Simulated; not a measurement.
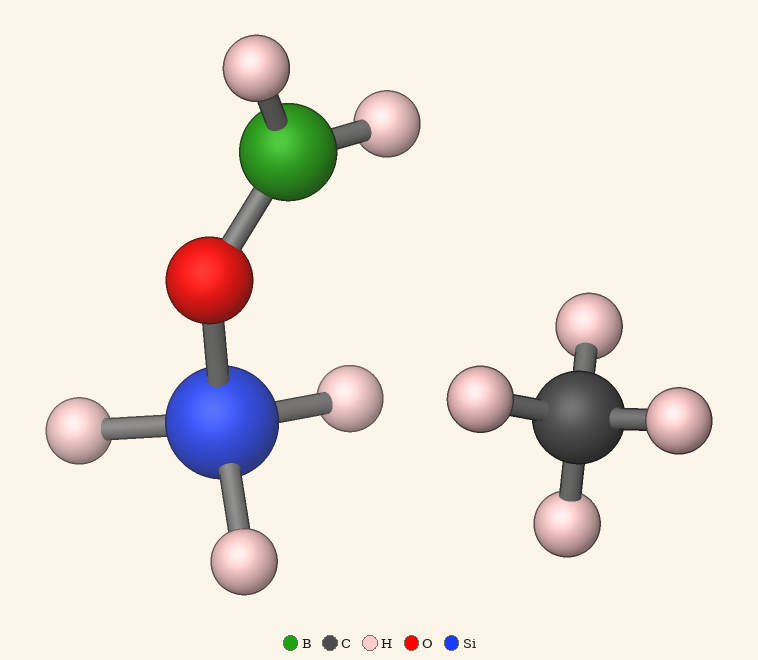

The computed structure is the end point of a PBE0-D4/def2-TZVP optimisation. No frequency run is at hand to confirm it as a minimum. Method: RKS PBE-D4/def2-SVP.

> Give the dispersion correction at this level.

−19.0 kJ/mol.

A run of the PBE-D4/def2-SVP calculation behind this (13 atoms in its input) took 1.2 s (wall time) on 4 threads of Arm Neoverse N1. The host was shared, and the program was a development build.
